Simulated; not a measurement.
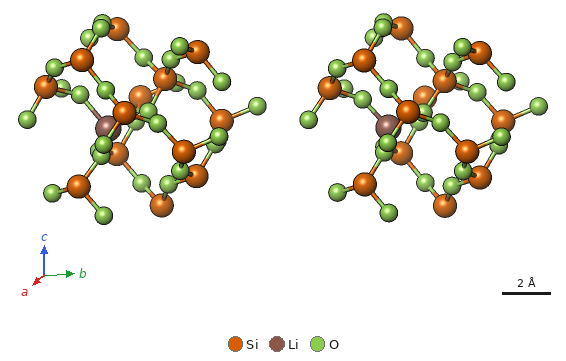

Two geometries of a defect cell of composition Si23LiO48 (cell charge +1), drawn at one scale. One is the start of a relaxation, the other its converged end. Style: ball-and-stick. Shown: the atoms within 5.0 Å of the atom that moves most (axes of the cell of the calculation (origin shifted)), slightly off an axis.

Computed with DFT, PBEsol, PAW, plane waves. Settings: plane-wave cutoff 420 eV; k-point mesh 1 × 1 × 1; mesh shifted by (0.25, 0.25, 0.25); collinear spin; atoms relaxed in a fixed cell; force threshold 0.03 eV/Å; at most 80 steps.

Which one is relaxed?

The left one is the relaxed one. After 7 geometry steps the energy has fallen by 1.724 eV per cell of the calculation. The largest force component goes from 2 to 0.016 eV/Å. The atom that moves furthest is an O atom (0.34 Å roughly along [1 3 0]). By element the largest moves are O 0.34 Å, Si 0.20 Å, Li 0.17 Å. The cell stays as it was. Near-neighbour distances that change, for instance: Li–O 1.595 → 1.858 Å, Li–O 1.609 → 1.832 Å, Li–O 1.631 → 1.832 Å, O–Si 1.573 → 1.622 Å. Among the angles between lasting bonds that change: Si–O–Li 144.6° → 133.8°, Si–O–Li 143.0° → 133.0°, O–Li–O 110.1° → 102.2°. Cost: 15 s on 1 × NVIDIA GB300 Max-Q with 8 threads of Arm Neoverse-V2, peak memory 1.9 GiB.

Limits of the set-up: the cell is charged, on a uniform background, and energies carry no finite-size correction.
